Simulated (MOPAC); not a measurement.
Property calculation of SnH4O3

The run: property calculation of SnH4O3, SMILES [OH][SnH]([OH])[OH]. Method and program: AM1, closed shell, COSMO solvent methanol (MOPAC 23.2.5).

The geometry was optimised with AM1.

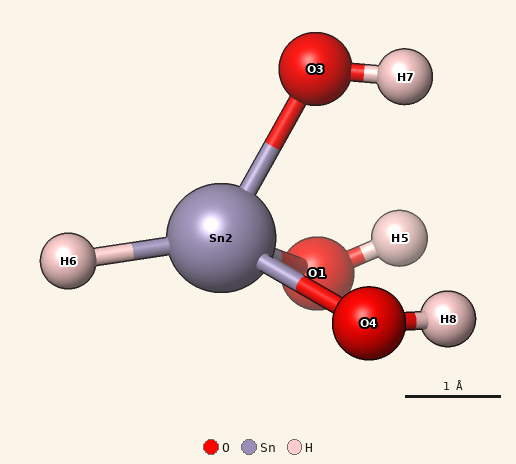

Fig. 1: The input geometry (ball-and-stick view, seen at a tilt; atoms are numbered from 1 in the order of the input). Sticks mark near contacts.

**Input (h4o3sn.mop)**
```
MULLIK BONDS EPS=32.6 1SCF VECTORS AM1 AUX(PRECISION=6) T=10M THREADS=1
job H4O3Sn
[OH][SnH]([OH])[OH]
O -0.773429 1 1.140986 1 -0.913986 1
Sn 0.054868 1 0.571142 1 0.868626 1
O 1.659088 1 -0.204310 1 -0.137033 1
O -0.891500 1 -1.227117 1 0.618928 1
H -0.556254 1 0.588668 1 -1.644203 1
H 0.122071 1 1.465185 1 2.255253 1
H 1.438685 1 -0.873547 1 -0.761070 1
H -1.054572 1 -1.469224 1 -0.275320 1
```

Command:
```bash
mopac h4o3sn.mop
```

**Output**
```
MOPAC v23.2.5
AM1 CALCULATION RESULTS

 *  AM1        - The AM1 Hamiltonian to be used
 *  EPS=32.6   - USE COSMO IMPLICIT SOLVATION MODEL
 *  1SCF       - DO 1 SCF AND THEN STOP
 *  THREADS=1  - MULTI-THREADING NOT USED
 *  AUX        - OUTPUT AUXILIARY INFORMATION
 *  VECTORS    - FINAL EIGENVECTORS TO BE PRINTED
 *  BONDS      - FINAL BOND-ORDER MATRIX TO BE PRINTED
 *  MULLIK     - THE MULLIKEN ANALYSIS TO BE PERFORMED
MULLIK BONDS EPS=32.6 1SCF VECTORS AM1 AUX(PRECISION=6) T=10M THREADS=1
 job H4O3Sn
 [OH][SnH]([OH])[OH]
   ATOM   CHEMICAL          X               Y               Z
  NUMBER   SYMBOL      (ANGSTROMS)     (ANGSTROMS)     (ANGSTROMS)

     1       O         -0.77342900  *   1.14098600  *  -0.91398600  *
     2      Sn          0.05486800  *   0.57114200  *   0.86862600  *
     3       O          1.65908800  *  -0.20431000  *  -0.13703300  *
     4       O         -0.89150000  *  -1.22711700  *   0.61892800  *
     5       H         -0.55625400  *   0.58866800  *  -1.64420300  *
     6       H          0.12207100  *   1.46518500  *   2.25525300  *
     7       H          1.43868500  *  -0.87354700  *  -0.76107000  *
     8       H         -1.05457200  *  -1.46922400  *  -0.27532000  *

          CARTESIAN COORDINATES

    NO.       ATOM           X           Y           Z

     1         O         -0.7734      1.1410     -0.9140
     2        Sn          0.0549      0.5711      0.8686
     3         O          1.6591     -0.2043     -0.1370
     4         O         -0.8915     -1.2271      0.6189
     5         H         -0.5563      0.5887     -1.6442
     6         H          0.1221      1.4652      2.2553
     7         H          1.4387     -0.8735     -0.7611
     8         H         -1.0546     -1.4692     -0.2753

           Empirical Formula: H4 O3 Sn  =     8 atoms

      MOLECULAR POINT GROUP   :   C1

      RHF CALCULATION, NO. OF DOUBLY OCCUPIED LEVELS = 13

 -------------------------------------------------------------------------------
 MULLIK BONDS EPS=32.6 1SCF VECTORS AM1 AUX(PRECISION=6) T=10M THREADS=1
 job H4O3Sn
 [OH][SnH]([OH])[OH]

     1SCF WAS SPECIFIED, SO BFGS WAS NOT USED
     SCF FIELD WAS ACHIEVED

                              AM1 CALCULATION

          FINAL HEAT OF FORMATION =       -156.57026 KCAL/MOL =    -655.08996 KJ/MOL
          VAN DER WAALS AREA      =        114.11 SQUARE ANGSTROMS

          DIELECTRIC ENERGY       =         -1.27060 EV
          COSMO AREA              =        114.11 SQUARE ANGSTROMS
          COSMO VOLUME            =        104.99 CUBIC ANGSTROMS

          IONIZATION POTENTIAL    =         10.513058 EV
          HOMO LUMO ENERGIES (EV) =        -10.513  0.298
          NO. OF FILLED LEVELS    =         13
          MOLECULAR WEIGHT        =        170.7198         POINT GROUP:  C1

          MOLECULAR DIMENSIONS (Angstroms)

            Atom       Atom       Distance
            H     6    H     5     4.05391
            H     7    O     1     2.99475
            H     8    O     3     2.63615

          SCF CALCULATIONS        =          2

          WALL-CLOCK TIME         =      0.020 SECONDS
          COMPUTATION TIME        =      0.015 SECONDS

   ATOM   CHEMICAL          X               Y               Z
  NUMBER   SYMBOL      (ANGSTROMS)     (ANGSTROMS)     (ANGSTROMS)

     1       O         -0.77342900  *   1.14098600  *  -0.91398600  *
     2      Sn          0.05486800  *   0.57114200  *   0.86862600  *
     3       O          1.65908800  *  -0.20431000  *  -0.13703300  *
     4       O         -0.89150000  *  -1.22711700  *   0.61892800  *
     5       H         -0.55625400  *   0.58866800  *  -1.64420300  *
     6       H          0.12207100  *   1.46518500  *   2.25525300  *
     7       H          1.43868500  *  -0.87354700  *  -0.76107000  *
     8       H         -1.05457200  *  -1.46922400  *  -0.27532000  *

                             CARTESIAN COORDINATES

   1    O       -0.773429000     1.140986000    -0.913986000
   2   Sn        0.054868000     0.571142000     0.868626000
   3    O        1.659088000    -0.204310000    -0.137033000
   4    O       -0.891500000    -1.227117000     0.618928000
   5    H       -0.556254000     0.588668000    -1.644203000
   6    H        0.122071000     1.465185000     2.255253000
   7    H        1.438685000    -0.873547000    -0.761070000
   8    H       -1.054572000    -1.469224000    -0.275320000

           Empirical Formula: H4 O3 Sn  =     8 atoms

      MOLECULAR POINT GROUP   :   C1

                EIGENVECTORS

   Root No.       5         6         7         8         9        10        11        12

                 5 A       6 A       7 A       8 A       9 A      10 A      11 A      12 A

               -15.326   -15.294   -13.078   -11.560   -11.131   -11.103   -10.600   -10.528

  S   O    1    0.1552   -0.1111   -0.1810    0.0186   -0.0304    0.0744   -0.0098   -0.0355
  Px  O    1   -0.0975    0.0292    0.2370   -0.0914   -0.4041   -0.5030    0.5637    0.3457
  Py  O    1    0.2337   -0.1985   -0.3353    0.2196   -0.4330    0.0916    0.2049   -0.3084
  Pz  O    1    0.4310   -0.3476    0.0606   -0.2650    0.1598   -0.1271   -0.0012    0.2667
  S  Sn    2   -0.0046    0.0013    0.4572    0.1765   -0.0079   -0.0047   -0.0455    0.0106
  Px Sn    2   -0.1658   -0.0452   -0.0004    0.0089   -0.1797    0.0266   -0.0109   -0.0237
  Py Sn    2    0.0423   -0.1409    0.0114    0.2040   -0.0244   -0.1500   -0.0303    0.0274
  Pz Sn    2   -0.0225    0.0906    0.0167    0.3244    0.0106    0.0870   -0.0553    0.0008
  S   O    3   -0.1758   -0.0814   -0.1799    0.0186    0.0816   -0.0144    0.0054    0.0346
  Px  O    3   -0.0394   -0.0323   -0.3955    0.3240    0.4183   -0.0732    0.0854    0.6105
  Py  O    3   -0.4257   -0.1960   -0.1066   -0.1780    0.0096   -0.4564   -0.4150   -0.1711
  Pz  O    3   -0.4252   -0.1326   -0.0553   -0.0092   -0.0345    0.5152    0.4265    0.0470
  S   O    4    0.0178    0.1902   -0.1814    0.0153   -0.0505   -0.0610   -0.0028    0.0029
  Px  O    4   -0.0004    0.1632    0.1253   -0.2898   -0.3445    0.4098   -0.3923    0.4914
  Py  O    4    0.0644    0.2428    0.2462   -0.2071    0.5171    0.0632    0.3001   -0.2493
  Pz  O    4    0.0743    0.5660   -0.3064    0.0479   -0.1128   -0.1615   -0.0129   -0.0168
  S   H    5   -0.3425    0.2735    0.1472    0.0553    0.0264   -0.0504   -0.0025    0.0220
  S   H    6   -0.0039   -0.0006    0.3376    0.6473   -0.0250   -0.0154   -0.1682    0.0402
  S   H    7    0.4129    0.1611    0.1467    0.0552   -0.0591   -0.0008   -0.0103   -0.0156
  S   H    8   -0.0632   -0.4358    0.1485    0.0561    0.0243    0.0479   -0.0061   -0.0027

   Root No.      13        14        15        16        17        18        19        20

                13 A      14 A      15 A      16 A      17 A      18 A      19 A      20 A

               -10.513     0.298     5.577     5.613     7.239     7.707     7.937     7.960

  S   O    1    0.0200   -0.1043   -0.1729    0.0956   -0.1198    0.0679    0.0452    0.0548
  Px  O    1    0.1272   -0.1165   -0.1400   -0.0328   -0.0881    0.0563    0.0738    0.0366
  Py  O    1    0.4764    0.1117    0.1054   -0.1243    0.2309   -0.0551   -0.1269   -0.1949
  Pz  O    1   -0.2834   -0.1475    0.0552   -0.0294    0.2730    0.1384   -0.2517   -0.3048
  S  Sn    2    0.0032    0.7119   -0.0013   -0.0012   -0.0725   -0.1106    0.0064   -0.0081
  Px Sn    2   -0.0234    0.0034   -0.0453    0.8332   -0.0037    0.0120   -0.4648    0.0110
  Py Sn    2   -0.0230    0.0182    0.7021    0.0205   -0.0951    0.4625   -0.0055    0.4119
  Pz Sn    2    0.0175    0.0230   -0.4558   -0.0602   -0.1300    0.7571   -0.0395   -0.2088
  S   O    3    0.0220   -0.1042    0.0068   -0.1987   -0.1158    0.0603   -0.0766    0.0224
  Px  O    3    0.2735    0.2063   -0.0124    0.1459    0.1009   -0.1228    0.0542   -0.0235
  Py  O    3    0.2109   -0.0362   -0.0703    0.1109    0.2423    0.0921    0.3323   -0.0664
  Pz  O    3   -0.2703   -0.0672    0.0868    0.0775    0.2324    0.0785    0.3248   -0.0042
  S   O    4   -0.0438   -0.1034    0.1679    0.1019   -0.1179    0.0749    0.0137   -0.0706
  Px  O    4    0.3732   -0.0961    0.0498   -0.0680    0.0437    0.0837   -0.0185    0.1187
  Py  O    4    0.5128   -0.1900    0.0115    0.0923    0.0778    0.1136   -0.1009    0.1565
  Pz  O    4   -0.2772    0.0452   -0.1592   -0.0908    0.3411   -0.0222   -0.1515    0.4031
  S   H    5   -0.0088    0.0574    0.2757   -0.1856    0.4359    0.1047   -0.3282   -0.4157
  S   H    6    0.0068   -0.5537    0.0022    0.0026    0.0750   -0.2794    0.0170   -0.0144
  S   H    7   -0.0142    0.0568    0.0212    0.3320    0.4163    0.1376    0.5352   -0.0584
  S   H    8    0.0246    0.0568   -0.2971   -0.1406    0.4188    0.0554   -0.2063    0.5132

              NET ATOMIC CHARGES AND DIPOLE CONTRIBUTIONS

  ATOM NO.   TYPE          CHARGE      No. of ELECS.   s-Pop       p-Pop
    1          O          -0.898113        6.8981     1.85217     5.04594
    2         Sn           2.341069        1.6589     0.95124     0.70769
    3          O          -0.898301        6.8983     1.85241     5.04589
    4          O          -0.900058        6.9001     1.85212     5.04794
    5          H           0.190481        0.8095     0.80952
    6          H          -0.218394        1.2184     1.21839
    7          H           0.191980        0.8080     0.80802
    8          H           0.191337        0.8087     0.80866
 DIPOLE           X         Y         Z       TOTAL
 POINT-CHG.     0.369     4.533     6.801     8.181
 HYBRID        -0.142    -1.440    -2.243     2.669
 SUM            0.227     3.093     4.558     5.513

          ATOMIC ORBITAL ELECTRON POPULATIONS

     Atom    s        px        py        pz
    1  O   1.85217   1.89606   1.70109   1.44880
    2 Sn   0.95124   0.17495   0.22716   0.30558
    3  O   1.85241   1.81454   1.59882   1.63253
    4  O   1.85212   1.92062   1.80320   1.32412
    5  H   0.80952
    6  H   1.21839
    7  H   0.80802
    8  H   0.80866

          BONDING CONTRIBUTION OF EACH M.O.

  0.8361  0.6897  0.6833  1.6946  1.6152  1.6154  0.9154  1.3182  0.2501  0.2372
  0.1292  0.2269  0.2390 -2.3576 -0.9052 -0.9230 -1.9269 -1.0933 -1.6206 -1.6237

            (VALENCIES)   BOND ORDERS

     1  O     (1.474)     5  H 0.953     2 Sn 0.440     6  H 0.030     4  O 0.025     3  O 0.024

     2 Sn     (2.187)     6  H 0.852     3  O 0.442     1  O 0.440     4  O 0.438

     3  O     (1.475)     7  H 0.953     2 Sn 0.442     6  H 0.031     4  O 0.024     1  O 0.024

     4  O     (1.472)     8  H 0.953     2 Sn 0.438     6  H 0.030     1  O 0.025     3  O 0.024

     5  H     (0.964)     1  O 0.953

     6  H     (0.952)     2 Sn 0.852     3  O 0.031     1  O 0.030     4  O 0.030

     7  H     (0.963)     3  O 0.953

     8  H     (0.963)     4  O 0.953

           MULLIKEN POPULATION ANALYSIS

        MULLIKEN POPULATIONS AND CHARGES

      NO.  ATOM   POPULATION      CHARGE
        1    O     6.970015     -0.970015
        2   Sn     1.377928      2.622072
        3    O     6.970115     -0.970115
        4    O     6.971990     -0.971990
        5    H     0.795161      0.204839
        6    H     1.327145     -0.327145
        7    H     0.793635      0.206365
        8    H     0.794012      0.205988

 *                    *
 * JOB ENDED NORMALLY *
 *                    *

 TOTAL JOB TIME:             0.03 SECONDS

 == MOPAC DONE ==
```

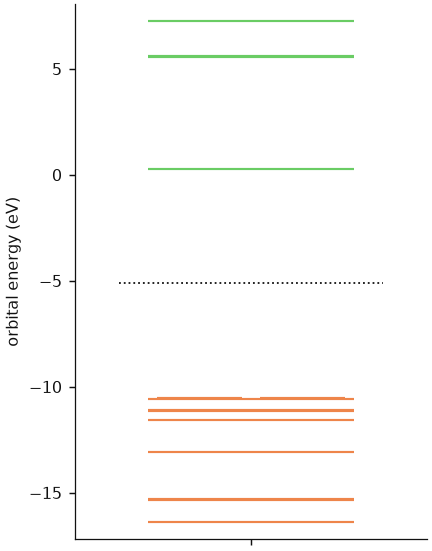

Fig. 2: Orbital energies near the frontier; the dotted line parts filled from empty levels, and levels within 0.02 eV of each other stand side by side. Highest filled −10.51 eV, lowest empty 0.30 eV, 10.81 eV apart.

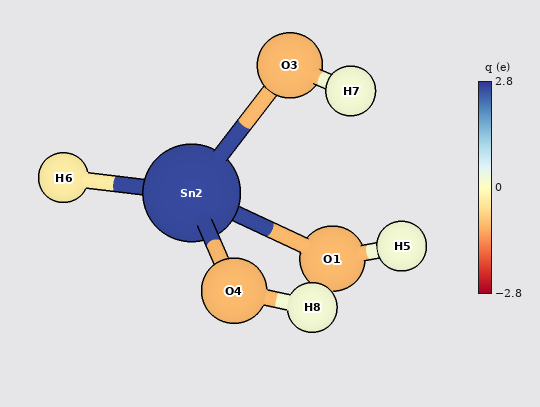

Fig. 3: Mulliken charges, as the colour of each atom (ball-and-stick view, seen at a tilt; atoms are numbered from 1 in the order of the input). By element: O −0.97, Sn +2.62 and H −0.33 to +0.21 e.

**Results in brief**

- outcome: converged
- heat of formation: −156.57 kcal/mol
- basis functions: 20
- HOMO: −10.51 eV
- LUMO: 0.30 eV
- dipole moment: 5.51 D
- hardware: 1 thread of AMD EPYC (Zen 3), 64 GiB of memory available, shared host
- peak memory: 0.11 GiB

MOPAC's energies along a path are heats of formation.
